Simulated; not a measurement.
```sh
dft run in.yaml --threads 2 --pin off --events-out ev --progress --plain --max-ram 4352MiB
```

```yaml
crystal:
  periodic: [false, false, false]
  atoms:
    - {symbol: B, position_ang: [-1.154486, 1.118520, -1.762570]}
    - {symbol: Si, position_ang: [0.037451, 0.192518, -0.519544]}
    - {symbol: S, position_ang: [0.280752, -1.932809, 1.883104]}
    - {symbol: H, position_ang: [-1.653611, 0.527615, -2.675661]}
    - {symbol: H, position_ang: [-1.408866, 2.278523, -1.618993]}
    - {symbol: H, position_ang: [-0.609795, -1.069141, 2.409560]}
    - {symbol: H, position_ang: [1.294361, 0.488665, -1.306417]}
    - {symbol: H, position_ang: [0.433306, -2.629788, 3.063570]}
    - {symbol: H, position_ang: [1.356584, -1.152591, 2.108232]}
basis:
  gaussian: {orbitals: def2-TZVPP}
total_charge: 1
hamiltonian: {xc: r2scan, dispersion: d4}
```

Work out the structure from the coordinates.

Formula BH₆SSi⁺. Judged by distances it falls into 2 fragments: BH3Si, H3S. Coordination: 1 B trigonal planar; 1 Si bent; 1 S trigonal pyramidal.

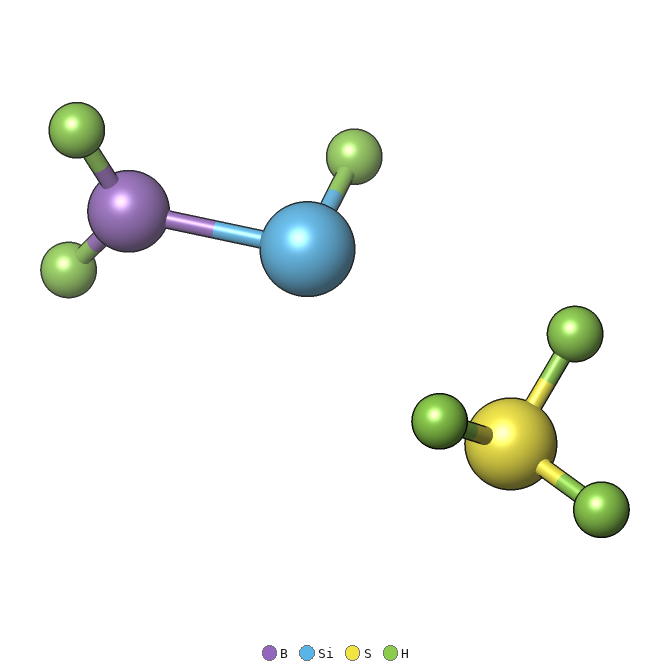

Run time: the r2SCAN-D4/def2-TZVPP run behind this (9 atoms in its input) took 4 s of wall time on 2 threads of Arm Neoverse V1. The host was shared with other jobs. The program was a development build.
